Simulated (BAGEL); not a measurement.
**singlet O2 at 3 levels**

Aim: a comparison of 3 runs (HF/STO-3G, CASPT2(12,8)/aug-cc-pVTZ, FCI/STO-3G) of singlet O2. 

The results are computed with BAGEL 1.2.2.

1 further run of the same task is left out (it didn't finish).

**1. The system as given**

The species is O2 (2 atoms), meant as a singlet with charge 0. SMILES of the parent species: `O=O`. Geometry: relaxed at PBE0-D4/def2-TZVP. That shape belongs to the parent species and isn't relaxed for this state.

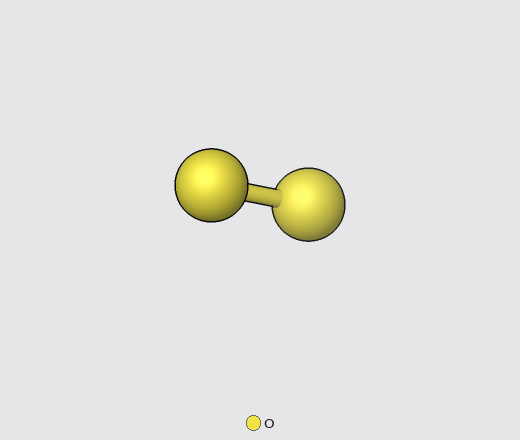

The structure, seen from a chosen angle (oxygen yellow).

**2. The energy at HF/STO-3G (density fitting with cc-pvqz-jkfit) (run 1)**

File input.json:

```json
{ "bagel" : [

{
  "title" : "molecule",
  "basis" : "sto-3g",
  "df_basis" : "cc-pvqz-jkfit",
  "angstrom" : "true",
  "geometry" : [
    { "atom" : "O", "xyz" : [       0.509550,      -0.164850,       0.262450 ] },
    { "atom" : "O", "xyz" : [      -0.509550,       0.164850,      -0.262450 ] }
  ]
},

{ "title" : "hf" },

{ "title" : "print", "file" : "orbitals.molden", "orbitals" : "true" }

]}
```

The run is started by

```bash
$ BAGEL_NUM_THREADS=1 BAGEL input.json > input.out
```

Standard output:

```text
* using 1 threads per process

  ===============================================================
  ===============================================================

  *** Geometry ***

  { "atom" : "O", "xyz" : [      0.962910,     -0.311521,      0.495959 ] },
  { "atom" : "O", "xyz" : [     -0.962910,      0.311521,     -0.495959 ] },

  Number of auxiliary basis functions:      212

  Since a DF basis is specified, we compute 2- and 3-index integrals:
    o Being stored without compression. Storage requirement is 0.000 GB

  Number of basis functions:       10
  Number of electrons      :       16

    * METHOD: MOLECULE                             0.02

  *** RHF ***

  === Nuclear Repulsion ===
    28.3929930607

      * DIIS with orbital gradients will be used.

  === RHF iteration (sto-3g) ===
      0       -147.54577275          0.01164311           0.00
      1       -147.54939118          0.00191872           0.00
      2       -147.54958825          0.00025085           0.00
      3       -147.54959166          0.00000011           0.00
      4       -147.54959166          0.00000000           0.00
    * SCF iteration converged.

    * Permanent dipole moment:
           (    0.000000,    -0.000000,     0.000000) a.u.

    * METHOD: HF                                   0.02

    * METHOD: PRINT                                0.00

  ===============================================================
```

It took 0.18 s on 1 thread of Arm Neoverse V1, shared host.

**3. The energy at CASPT2(12,8)/aug-cc-pVTZ (density fitting with cc-pvqz-jkfit) (run 2)**

File job.json:

```json
{ "bagel": [

{
  "title": "molecule",
  "basis": "aug-cc-pvtz.json",
  "df_basis": "cc-pvqz-jkfit",
  "angstrom": true,
  "geometry": [
    { "atom": "O", "xyz": [    0.509550,   -0.164850,    0.262450 ] },
    { "atom": "O", "xyz": [   -0.509550,    0.164850,   -0.262450 ] }
  ]
},
{ "title": "hf" },
{ "title": "casscf", "nstate": 1, "nact": 8, "nclosed": 2, "maxiter": 200, "natocc": true },
{ "title": "print", "file": "orbitals.molden", "orbitals": true },
{ "title": "smith", "method": "caspt2", "ms": true, "xms": true, "sssr": true, "shift": 0.0, "ncore": 2 }

]}
```

The basis set aug-cc-pVTZ is read from a file made from the Basis Set Exchange's data (not shown).

The run is started by

```bash
$ BAGEL_NUM_THREADS=1 BAGEL job.json > job.out
```

Standard output:

```text
* using 1 threads per process

  ===============================================================
  ===============================================================

  *** Geometry ***

  { "atom" : "O", "xyz" : [      0.962910,     -0.311521,      0.495959 ] },
  { "atom" : "O", "xyz" : [     -0.962910,      0.311521,     -0.495959 ] },

  Number of auxiliary basis functions:      212

  Since a DF basis is specified, we compute 2- and 3-index integrals:
    o Being stored without compression. Storage requirement is 0.014 GB

  Number of basis functions:       92
  Number of electrons      :       16

    * METHOD: MOLECULE                             0.05

  *** RHF ***

  === Nuclear Repulsion ===
    28.3929930607

      * DIIS with orbital gradients will be used.

[... 6 lines left out ...]
    * SCF iteration converged.
[... 1 line left out ...]
    * Permanent dipole moment:
[... 22 lines left out ...]
    * Second-order optimization converged. *
[... 17 lines left out ...]
     * ci vector, state   0, <S^2> = 0.0000
[... 9 lines left out ...]
    * METHOD: CASSCF                               1.21

    * METHOD: PRINT                                0.02

  === SMITH program ===

    * freezing 2 orbitals

    * Approximate memory requirement for SMITH calulation per MPI process:
      o Storage requirement for T-amplitude, lambda, and residual is 0.01 GB
      o Storage requirement for MO integrals is 0.00 GB
    * Calculating and saving rdm4f

    * Zeroth order energy : state  0      -10.1733065037

    * CASPT2 iteration is performed using redundant basis

      ---- iteration ----

        0    -0.36676208     0.00573334      0.15
        1    -0.36748270     0.00033884      0.15
        2    -0.36748937     0.00003336      0.15
        3    -0.36748941     0.00000227      0.16
        4    -0.36748941     0.00000029      0.16

      -------------------

    * CASPT2 energy : state  0     -150.0904429073
        reference weight              0.9228731890

    * METHOD: SMITH                                1.60

  ===============================================================
```

Wall time 3.3 s (1 thread of Arm Neoverse V1, shared host).

**4. A single-point energy at FCI/STO-3G (density fitting with cc-pvqz-jkfit) (run 3)**

File job.json:

```json
{ "bagel" : [

{
  "title" : "molecule",
  "basis" : "sto-3g",
  "df_basis" : "cc-pvqz-jkfit",
  "angstrom" : true,
  "geometry" : [
    { "atom" : "O", "xyz" : [       0.509550,      -0.164850,       0.262450 ] },
    { "atom" : "O", "xyz" : [      -0.509550,       0.164850,      -0.262450 ] }
  ]
},

{
  "title" : "hf"
},

{
  "title" : "fci",
  "nstate" : 1,
  "ncore" : 2
}

]}
```

The run is started by

```bash
$ BAGEL_NUM_THREADS=1 BAGEL job.json > job.out
```

Standard output:

```text
* using 1 threads per process

  ===============================================================
  ===============================================================

  *** Geometry ***

  { "atom" : "O", "xyz" : [      0.962910,     -0.311521,      0.495959 ] },
  { "atom" : "O", "xyz" : [     -0.962910,      0.311521,     -0.495959 ] },

  Number of auxiliary basis functions:      212

  Since a DF basis is specified, we compute 2- and 3-index integrals:
    o Being stored without compression. Storage requirement is 0.000 GB

  Number of basis functions:       10
  Number of electrons      :       16

    * METHOD: MOLECULE                             0.02

  *** RHF ***

  === Nuclear Repulsion ===
    28.3929930607

      * DIIS with orbital gradients will be used.

  === RHF iteration (sto-3g) ===
      0       -147.54577275          0.01164311           0.00
      1       -147.54939118          0.00191872           0.00
      2       -147.54958825          0.00025085           0.00
      3       -147.54959166          0.00000011           0.00
      4       -147.54959166          0.00000000           0.00
    * SCF iteration converged.

    * Permanent dipole moment:
           (    0.000000,    -0.000000,     0.000000) a.u.

    * METHOD: HF                                   0.02

  ---------------------------
        FCI calculation
  ---------------------------

  Performs exactly the same way as Knowles & Handy 1984 CPL

  o alpha-beta strings
      length:            56
  o size of the space
      determinant space:  784
      spin-adapted space: 336

  o single displacement lists (alpha)
      length:           504
  o single displacement lists (beta)
      length:           504

     guess   0:   closed 11111...             open .....11.

  === FCI iteration ===

      0  0      -147.57670581     1.70e-02      0.00
      1  0      -147.69135344     5.02e-03      0.00
      2  0      -147.69919772     1.48e-03      0.00
      3  0      -147.69981681     3.07e-04      0.00
      4  0      -147.69985537     5.48e-05      0.00
      5  0      -147.69985634     8.57e-06      0.00
      6  0      -147.69985636     1.34e-06      0.00
      7  0      -147.69985636     1.60e-07      0.00
      8  0      -147.69985636     1.69e-08      0.00
      9  0      -147.69985636     2.01e-09      0.00
     10  0      -147.69985636     2.28e-10      0.00
     11  0 *    -147.69985636     1.31e-11      0.00

     * ci vector, state   0, <S^2> = 0.0000
       22222ab.    -0.6776782717
       22222ba.    -0.6776782717
       22a2b22.     0.1619860867
       22b2a22.     0.1619860867

    * METHOD: FCI                                  0.01

  ===============================================================
```

Wall time 0.18 s (1 thread of Arm Neoverse V1, shared host).

**5. All runs side by side**

| run | level | iteration cap | active rule | energy (Eh) | wall time |
| --- | --- | --- | --- | --- | --- |
| 1 | HF/STO-3G (density fitting with cc-pvqz-jkfit) | – | – | -147.549592 | 0.18 s |
| 2 | CASPT2(12,8)/aug-cc-pVTZ (density fitting with cc-pvqz-jkfit) | 200 | valence | -150.090443 | 3.3 s |
| 3 | FCI/STO-3G (density fitting with cc-pvqz-jkfit) | – | – | -147.699856 | 0.18 s |

**6. Outcome**

```
           quantity          value
run 3: total energy  -147.69986 Eh
```

**Reading.** Against full CI in this basis: HF +150.3 mEh. In runs 1, 3 the basis is minimal, so the values are rough. All runs together took 3.7 s, the longest 3.3 s.

Huber and Herzberg's tables give the ground state of this molecule as 3Σg-; the runs here treat another spin state.
